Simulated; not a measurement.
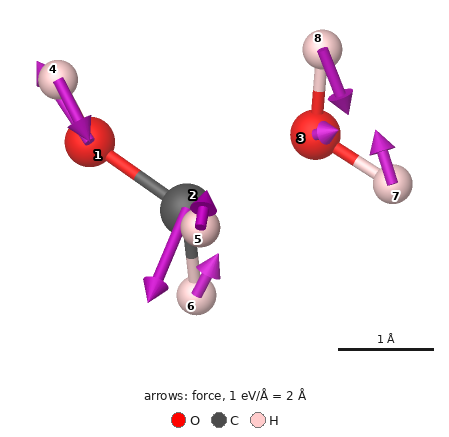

Starting geometry of CH₅O₂ (charge +1) with the computed forces as purple arrows. Style: ball-and-stick. Shown face on.

Method: RKS PBE0-D4/def2-TZVP.

Input file:
```yaml
crystal:
  periodic: [false, false, false]
  atoms:
    - {symbol: O, position_ang: [-1.296100, 0.513150, -0.326010]}
    - {symbol: C, position_ang: [-0.000060, 0.559620, -0.190700]}
    - {symbol: O, position_ang: [0.441090, -0.677280, 0.775860]}
    - {symbol: H, position_ang: [-1.640470, -0.016090, -1.064580]}
    - {symbol: H, position_ang: [0.624020, 0.426830, -1.081610]}
    - {symbol: H, position_ang: [0.299960, 1.403360, 0.438090]}
    - {symbol: H, position_ang: [1.388070, -0.652740, 1.017580]}
    - {symbol: H, position_ang: [0.183490, -1.556850, 0.431370]}
basis:
  gaussian: {orbitals: def2-TZVP}
total_charge: 1
hamiltonian: {xc: pbe0, dispersion: d4}
relax: {f_tol: 0.005, max_steps: 200}
```

Command:
```bash
dft run in.yaml --threads 2 --pin off --events-out ev --progress --plain --max-ram 4352MiB
```

**Is this structure relaxed? If not, where do the atoms go?**

It isn't relaxed: the largest force vector, on C2, is 0.59 eV/Å. The final displacements follow the starting forces only in part (cosine between the two patterns 0.40). The largest moves after the best rigid fit, 1.36 Å, are those of H7 and H8. Largest moves by element: H 1.36 Å, O 0.38 Å, C 0.11 Å. Near-neighbour distances that change, for instance: C2–O3 1.631 → 1.670 Å, C2–H6 1.094 → 1.087 Å, C2–H5 1.096 → 1.089 Å, O3–H7 0.978 → 0.973 Å. Among the angles between lasting bonds that change: C2–O1–H4 116.8° → 113.4°, H5–C2–H6 113.9° → 116.2°, H7–O3–H8 111.4° → 109.3°. The energy falls by 0.128 eV in 34 accepted moves (44 points after the start). Largest force component: 0.51 eV/Å at the start, 0.0021 eV/Å at the end. The line search rejected the trial steps at points 5, 9, 12, 13, 16, 21, 24, 28 and more of the run, counted from 0.

The run behind this (8 atoms in its input) took 36 s (wall time) on 2 threads (processor not recorded). The program was a development build.
